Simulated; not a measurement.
# How bonds meet in 64SiO₂–25B₂O₃–6MgO–6Na₂O (mol %) glass

A 64SiO₂–25B₂O₃–6MgO–6Na₂O (mol %) glass at 2.35 g/cm³. 124 atoms were held at 3000 K as a melt, then quenched to 300 K at 50 K/ps, with Guillot and Sator's pair potential (2007) with the boron terms of Wang and co-workers (2018), and the energy was minimised.

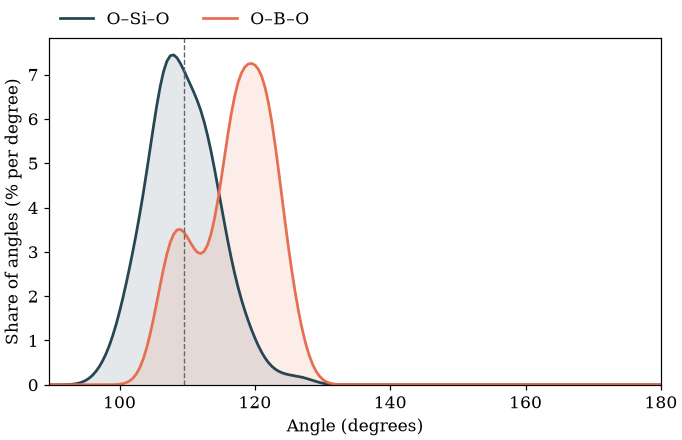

The O–Si–O angles average 109.4° with a standard deviation of 5.1°; every Si atom has four neighbours, and a regular tetrahedron has 109.5° (dashed). The O–B–O angles average 116.9° with a standard deviation of 5.5°; 15 of the 18 B atoms have three neighbours and 3 four, counted to 1.9 Å. The curves are smoothed by 2°.

Values given without a source come from calculations.

Cost of the run (SCF, PBE, Na4Mg2Si23B18O77, 124 atoms, k-mesh 1×1×1, cutoff 420 eV): 27 s of wall time on 4 threads of Arm Neoverse V1, shared host.
